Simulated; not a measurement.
C2H5BrClGa: molecular dynamics (part 3 of 3)

Continued. System: C2H5BrClGa. Method: RKS PBE-d3bj/6-31G*. The geometry comes from this level: PBE0-D4/def2-TZVP.

Geometry of the input (Å):
```
C  0.2339  -1.1764  0.6906
C  0.5388  0.2793  0.3688
Ga -0.6239  1.0683  -0.9952
Cl -2.1807  -0.0552  -1.9479
Br -0.4493  3.2330  -1.7080
H  -0.7837  -1.3046  1.0649
H  0.9172  -1.5565  1.4550
H  0.3341  -1.8160  -0.1887
H  1.5638  0.4096  0.0079
H  0.4497  0.9185  1.2527
```

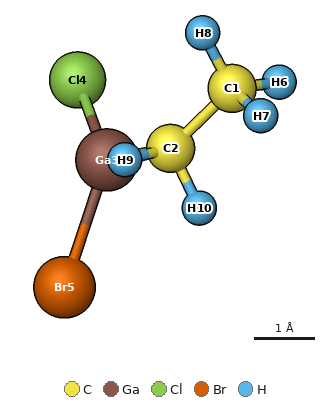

**Figure 1.** The geometry at step 41 of the log (ball-and-stick view, seen at a tilt; atoms are numbered from 1 in the order of the input).

### Trajectory as extended XYZ, continued
```
10
Properties=species:S:1:pos:R:3:forces:R:3 step=30 time_fs=60.0 energy=-137063.15009 temperature=376.0
C     0.5292   -0.9194    1.0678    1.4230  -1.1691   1.5178
C     0.6133    0.4132    0.3334    1.0289   0.0038  -0.0126
Ga   -0.6679    0.9559   -1.0930    0.3053   0.2521   0.2597
Cl   -2.3366    0.0225   -2.0966    0.0237  -0.1315   0.0182
Br   -0.4164    3.2226   -1.6239   -0.0543  -0.1366  -0.0581
H    -0.4115   -0.9818    1.6572    0.2272  -0.5125  -0.3332
H     1.4144   -1.0361    1.8669   -1.5772   0.6365  -1.2646
H     0.7557   -1.8509    0.4303   -0.9097   1.2158   0.4288
H     1.6399    0.4034   -0.1006   -0.3625   0.5065  -0.3875
H     0.5943    1.3250    0.9942   -0.1044  -0.6649  -0.1684
10
Properties=species:S:1:pos:R:3:forces:R:3 step=31 time_fs=62.0 energy=-137063.20305 temperature=403.1
C     0.5446   -0.9074    1.0767    0.2329  -0.8194   2.1577
C     0.5979    0.4064    0.3206    0.7922  -0.5143  -0.1371
Ga   -0.6689    0.9570   -1.0963    0.1956   0.1982   0.1978
Cl   -2.3353    0.0259   -2.0971   -0.0232  -0.1478  -0.0186
Br   -0.4159    3.2200   -1.6212   -0.0421  -0.1019  -0.0638
H    -0.3781   -1.0210    1.6976    0.2256  -0.1893  -0.5094
H     1.3873   -1.0285    1.8484   -0.6732   0.8878  -0.5555
H     0.7692   -1.8396    0.5323   -0.6956   0.2190  -0.7263
H     1.6079    0.3859   -0.1117    0.1053   0.5326  -0.6286
H     0.5913    1.3043    0.9582   -0.1176  -0.0651   0.2838
10
Properties=species:S:1:pos:R:3:forces:R:3 step=33 time_fs=66.0 energy=-137063.18374 temperature=394.3
C     0.5711   -0.8882    1.1117   -1.6361  -0.7961  -0.3115
C     0.5742    0.3864    0.2930    0.7984  -0.3890  -0.0977
Ga   -0.6707    0.9596   -1.1026   -0.0732   0.1256   0.1633
Cl   -2.3329    0.0321   -2.0983   -0.1246  -0.1871  -0.1052
Br   -0.4149    3.2148   -1.6159   -0.0111  -0.0203  -0.0892
H    -0.3031   -1.1074    1.7268   -0.7511   0.4389   0.0182
H     1.3397   -0.9147    1.8189    1.9044   0.5513   1.4785
H     0.7330   -1.8403    0.6153   -0.0119  -0.2101  -1.1154
H     1.5630    0.4092   -0.2057   -0.0557   0.2803  -0.2226
H     0.5728    1.2769    0.9319   -0.0390   0.2066   0.2817
10
Properties=species:S:1:pos:R:3:forces:R:3 step=34 time_fs=68.0 energy=-137063.25570 temperature=450.0
C     0.5762   -0.8809    1.1297    0.6766  -1.7990   0.3719
C     0.5658    0.3737    0.2785    0.9332   0.4956   0.3032
Ga   -0.6717    0.9610   -1.1056   -0.2308   0.1111   0.1646
Cl   -2.3318    0.0350   -2.0990   -0.1785  -0.2106  -0.1506
Br   -0.4144    3.2122   -1.6133    0.0073   0.0243  -0.1049
H    -0.2991   -1.1306    1.7357   -0.6154   0.6488   0.0979
H     1.4180   -0.8213    1.8856   -0.4577  -0.0240  -0.6624
H     0.7095   -1.8687    0.5814    0.2299   1.0742   0.0113
H     1.5440    0.4402   -0.2732   -0.3791   0.0375   0.2743
H     0.5602    1.2805    0.9415    0.0144  -0.3579  -0.3053
10
Properties=species:S:1:pos:R:3:forces:R:3 step=35 time_fs=70.0 energy=-137063.10278 temperature=330.7
C     0.5834   -0.8794    1.1490    1.1986  -1.4584   0.5082
C     0.5605    0.3626    0.2649    0.6993   0.8502   0.6173
Ga   -0.6727    0.9624   -1.1085   -0.3776   0.0768   0.1810
Cl   -2.3309    0.0376   -2.0998   -0.2332  -0.2329  -0.1965
Br   -0.4139    3.2096   -1.6107    0.0250   0.0747  -0.1209
H    -0.3186   -1.1290    1.7483    0.0161   0.7728  -0.1075
H     1.4787   -0.7288    1.9270   -1.5925  -0.6779  -1.5174
H     0.6947   -1.8559    0.5479    0.4561   1.2157   0.6273
H     1.5104    0.4726   -0.3301   -0.2406  -0.1969   0.5252
H     0.5483    1.2705    0.9394    0.0490  -0.4241  -0.5167
10
Properties=species:S:1:pos:R:3:forces:R:3 step=36 time_fs=72.0 energy=-137063.11194 temperature=324.7
C     0.5946   -0.8826    1.1699    0.5066  -0.0620   0.0978
C     0.5575    0.3542    0.2533    0.1564   0.5515   0.7020
Ga   -0.6740    0.9639   -1.1113   -0.4922   0.0143   0.2088
Cl   -2.3303    0.0399   -2.1009   -0.2865  -0.2520  -0.2406
Br   -0.4134    3.2071   -1.6082    0.0398   0.1325  -0.1371
H    -0.3375   -1.0978    1.7568    0.4457   0.6590  -0.2250
H     1.4785   -0.6623    1.9103   -1.3445  -1.0123  -1.1388
H     0.6975   -1.7967    0.5385    0.6128   0.1983   0.5178
H     1.4676    0.4975   -0.3669    0.3069  -0.3425   0.4352
H     0.5382    1.2442    0.9176    0.0549   0.1134  -0.2200
10
Properties=species:S:1:pos:R:3:forces:R:3 step=37 time_fs=74.0 energy=-137063.07730 temperature=278.1
C     0.6073   -0.8859    1.1911   -1.3374   1.3999  -1.1755
C     0.5549    0.3476    0.2439   -0.2522   0.0504   0.5622
Ga   -0.6755    0.9654   -1.1140   -0.5503  -0.0676   0.2330
Cl   -2.3300    0.0420   -2.1023   -0.3323  -0.2659  -0.2759
Br   -0.4129    3.2045   -1.6058    0.0503   0.1902  -0.1508
H    -0.3393   -1.0414    1.7567    0.3716   0.2957  -0.1058
H     1.4267   -0.6345    1.8499    0.5596  -0.6604   0.5628
H     0.7237   -1.7298    0.5489    0.6503  -1.3344  -0.1506
H     1.4366    0.5093   -0.3871    0.7926  -0.3931   0.2379
H     0.5302    1.2222    0.8872    0.0478   0.7853   0.2628
10
Properties=species:S:1:pos:R:3:forces:R:3 step=38 time_fs=76.0 energy=-137062.92503 temperature=179.5
C     0.6158   -0.8848    1.2086   -2.7187   1.1832  -3.3669
C     0.5515    0.3412    0.2364   -0.0255   0.2352   0.5572
Ga   -0.6773    0.9669   -1.1165   -0.5368  -0.1537   0.2374
Cl   -2.3301    0.0438   -2.1039   -0.3677  -0.2744  -0.2972
Br   -0.4124    3.2021   -1.6034    0.0558   0.2394  -0.1591
H    -0.3269   -0.9736    1.7526   -0.1125  -0.1742   0.2056
H     1.3964   -0.6321    1.8111    2.6091   0.0754   2.2637
H     0.7747   -1.7140    0.5535    0.3394  -1.3751   0.0220
H     1.4359    0.5060   -0.3981    0.6821  -0.4078   0.3041
H     0.5240    1.2303    0.8670    0.0747   0.6521   0.2333
10
Properties=species:S:1:pos:R:3:forces:R:3 step=40 time_fs=80.0 energy=-137063.00074 temperature=231.6
C     0.6169   -0.8717    1.2139    1.8973   0.7093  -0.9182
C     0.5467    0.3326    0.2272    1.2506   1.1020   0.7676
Ga   -0.6819    0.9695   -1.1213   -0.3624  -0.3168   0.1814
Cl   -2.3315    0.0465   -2.1082   -0.4080  -0.2794  -0.3002
Br   -0.4112    3.1977   -1.5990    0.0553   0.3192  -0.1626
H    -0.3265   -0.8722    1.7763    0.1380  -0.7242   0.1395
H     1.5370   -0.6390    1.9204   -1.7125  -0.5842  -0.9917
H     0.8920   -1.7943    0.5980   -0.7651   0.6193   1.0919
H     1.4923    0.4541   -0.3771   -0.2489  -0.2291   0.5027
H     0.5222    1.2914    0.8376    0.1558  -0.6160  -0.3106
10
Properties=species:S:1:pos:R:3:forces:R:3 step=41 time_fs=82.0 energy=-137063.04043 temperature=265.1
C     0.6244   -0.8612    1.2096    1.1752   0.5299   0.4398
C     0.5494    0.3333    0.2262    1.3811   0.6405   0.6114
Ga   -0.6845    0.9706   -1.1235   -0.2370  -0.4174   0.1646
Cl   -2.3328    0.0474   -2.1109   -0.4103  -0.2750  -0.2881
Br   -0.4106    3.1957   -1.5968    0.0518   0.3559  -0.1604
H    -0.3289   -0.8597    1.8017    0.6998  -0.7167  -0.2597
H     1.5424   -0.6737    1.9438   -1.7596  -0.1856  -1.1341
H     0.9159   -1.8140    0.6789   -0.8608   0.5138   0.4847
H     1.5136    0.4122   -0.3373   -0.2004  -0.0133   0.1483
H     0.5297    1.2958    0.8076    0.1602  -0.4320  -0.0066
10
Properties=species:S:1:pos:R:3:forces:R:3 step=42 time_fs=84.0 energy=-137063.14129 temperature=336.3
C     0.6357   -0.8490    1.2068   -0.6098   0.5629   0.7803
C     0.5566    0.3361    0.2272    1.1319  -0.2262   0.2915
Ga   -0.6872    0.9714   -1.1256   -0.0908  -0.5259   0.1894
Cl   -2.3346    0.0479   -2.1138   -0.4040  -0.2682  -0.2729
Br   -0.4099    3.1938   -1.5948    0.0471   0.3924  -0.1589
H    -0.3044   -0.8746    1.8171    0.5241  -0.5060  -0.3186
H     1.4805   -0.7156    1.9237   -0.2974   0.4942  -0.1180
H     0.9068   -1.8141    0.7783   -0.6059  -0.3586  -0.5694
H     1.5273    0.3699   -0.2919    0.1518   0.1947  -0.3523
H     0.5433    1.2837    0.7774    0.1529   0.2407   0.5288
10
Properties=species:S:1:pos:R:3:forces:R:3 step=43 time_fs=86.0 energy=-137062.98673 temperature=226.9
C     0.6450   -0.8351    1.2065   -2.5648  -0.0832  -0.5997
C     0.5674    0.3381    0.2292    0.9609  -0.5724   0.0627
Ga   -0.6899    0.9720   -1.1276    0.0710  -0.6093   0.2716
Cl   -2.3369    0.0482   -2.1170   -0.3893  -0.2618  -0.2547
Br   -0.4093    3.1922   -1.5928    0.0418   0.4245  -0.1614
H    -0.2600   -0.9089    1.8203   -0.3495  -0.1576   0.0195
H     1.4072   -0.7385    1.8991    2.1368   1.0763   1.7640
H     0.8745   -1.8279    0.8559   -0.3226  -0.6694  -1.1941
H     1.5468    0.3350   -0.2600    0.2645   0.3371  -0.6209
H     0.5627    1.2808    0.7674    0.1512   0.5159   0.7130
10
Properties=species:S:1:pos:R:3:forces:R:3 step=44 time_fs=88.0 energy=-137063.03300 temperature=237.9
C     0.6461   -0.8213    1.2042   -1.0521  -1.3327   0.2981
C     0.5812    0.3383    0.2313    1.1003   0.0953   0.0802
Ga   -0.6927    0.9722   -1.1295    0.2229  -0.6442   0.3939
Cl   -2.3395    0.0482   -2.1206   -0.3674  -0.2574  -0.2337
Br   -0.4086    3.1907   -1.5909    0.0368   0.4514  -0.1693
H    -0.2289   -0.9492    1.8243   -1.0124   0.2315   0.3088
H     1.4156   -0.7201    1.9421    1.1252   0.7725   0.6098
H     0.8299   -1.8673    0.8879   -0.0790   0.3591  -1.0526
H     1.5764    0.3130   -0.2519   -0.1097   0.4091  -0.5104
H     0.5879    1.2976    0.7847    0.1354  -0.0845   0.2753
10
Properties=species:S:1:pos:R:3:forces:R:3 step=45 time_fs=90.0 energy=-137063.00643 temperature=227.7
C     0.6438   -0.8119    1.2029    0.2545  -2.0384   2.1967
C     0.5986    0.3388    0.2337    1.1496   0.7986   0.1276
Ga   -0.6953    0.9721   -1.1311    0.3499  -0.6504   0.5357
Cl   -2.3426    0.0480   -2.1243   -0.3399  -0.2530  -0.2122
Br   -0.4079    3.1895   -1.5891    0.0325   0.4757  -0.1809
H    -0.2365   -0.9806    1.8400   -0.5436   0.6417  -0.0212
H     1.4672   -0.6722    2.0084   -0.7600   0.0908  -1.2422
H     0.7822   -1.8930    0.8795    0.2483   1.1761  -0.7134
H     1.6018    0.3067   -0.2633   -0.4777   0.3883  -0.2777
H     0.6183    1.3112    0.8125    0.0864  -0.6292  -0.2123
10
Properties=species:S:1:pos:R:3:forces:R:3 step=47 time_fs=94.0 energy=-137063.17978 temperature=379.3
C     0.6411   -0.8114    1.2229   -0.6663  -0.3704   1.4632
C     0.6432    0.3477    0.2396   -0.0475   0.3298  -0.0629
Ga   -0.6999    0.9707   -1.1334    0.5419  -0.6601   0.8461
Cl   -2.3498    0.0466   -2.1326   -0.2778  -0.2363  -0.1762
Br   -0.4064    3.1878   -1.5858    0.0209   0.5341  -0.2150
H    -0.2864   -0.9612    1.8528    0.3833   0.7352  -0.4842
H     1.4626   -0.5862    1.9828   -0.5756  -0.6432  -0.7938
H     0.7261   -1.8161    0.7910    0.6464  -0.0168  -0.3314
H     1.5996    0.3336   -0.3134   -0.0230   0.0567  -0.1870
H     0.6869    1.2711    0.8390   -0.0023   0.2708  -0.0587
10
Properties=species:S:1:pos:R:3:forces:R:3 step=48 time_fs=96.0 energy=-137063.16166 temperature=369.4
C     0.6376   -0.8150    1.2418   -2.0183   0.2850  -1.4798
C     0.6666    0.3547    0.2426   -0.7217  -0.1062  -0.2433
Ga   -0.7017    0.9695   -1.1339    0.6059  -0.6494   0.9870
Cl   -2.3538    0.0455   -2.1370   -0.2384  -0.2224  -0.1556
Br   -0.4057    3.1873   -1.5843    0.0132   0.5575  -0.2345
H    -0.2932   -0.9067    1.8321   -0.0247   0.3390  -0.1232
H     1.4135   -0.5762    1.9081    1.5831  -0.2856   1.3093
H     0.7328   -1.7593    0.7256    0.5206  -0.7106  -0.0996
H     1.5894    0.3542   -0.3486    0.2890  -0.1373  -0.1615
H     0.7217    1.2519    0.8436   -0.0088   0.9299   0.2012
10
Properties=species:S:1:pos:R:3:forces:R:3 step=49 time_fs=98.0 energy=-137063.10552 temperature=321.5
C     0.6278   -0.8177    1.2560   -1.0663   0.3730  -3.1402
C     0.6876    0.3612    0.2447   -0.7975   0.3703  -0.0910
Ga   -0.7033    0.9679   -1.1339    0.6369  -0.6204   1.0773
Cl   -2.3582    0.0442   -2.1416   -0.1918  -0.2045  -0.1283
Br   -0.4049    3.1871   -1.5829    0.0054   0.5642  -0.2488
H    -0.3009   -0.8393    1.8067   -0.5746  -0.0838   0.3301
H     1.4250   -0.5770    1.8834    1.7449  -0.2988   1.6266
H     0.7595   -1.7296    0.6564    0.1208  -0.3923   0.5886
H     1.5903    0.3695   -0.3901    0.1655  -0.2633   0.1258
H     0.7561    1.2683    0.8558   -0.0433   0.5557  -0.1401
10
Properties=species:S:1:pos:R:3:forces:R:3 step=50 time_fs=100.0 energy=-137063.08196 temperature=292.6
C     0.6144   -0.8192    1.2601    1.6404   0.9912  -2.0475
C     0.7061    0.3690    0.2466   -0.5532   1.0221   0.1468
Ga   -0.7045    0.9659   -1.1332    0.6406  -0.5856   1.1063
Cl   -2.3627    0.0427   -2.1463   -0.1381  -0.1818  -0.0935
Br   -0.4042    3.1871   -1.5816   -0.0028   0.5552  -0.2557
H    -0.3307   -0.7751    1.7939   -0.2361  -0.4049   0.2783
H     1.5033   -0.5894    1.9211   -0.8057  -0.8354  -0.1144
H     0.7908   -1.7150    0.6097   -0.3424  -0.0464   1.1249
H     1.5975    0.3748   -0.4267   -0.1009  -0.3132   0.4687
H     0.7889    1.3060    0.8627   -0.1018  -0.2012  -0.6140
```

### Summary

- outcome: finished
- mean temperature over the second half: 332 K
- trajectory: 50 steps, 100 fs
- ensemble: nve
- temperature in the input: 700 K
- time step: 2 fs
- potential energy (last step): −137063.0820 eV
- mean-field energy (last step): −137062.8511 eV
- dispersion energy (last step): −0.2309 eV
- SCF solution under orbital rotations (last step): stable
- largest force (length of the vector) (last step): 2.805 eV/Å
- dipole moment (last step): 3.19 D
- hardware: 4 threads of Arm Neoverse V1, 23 GiB of memory available, shared host
- wall time: 94 s (CPU time 5.9 min)
- peak memory: 0.21 GiB

### Remarks

So short a trajectory is not equilibrated.
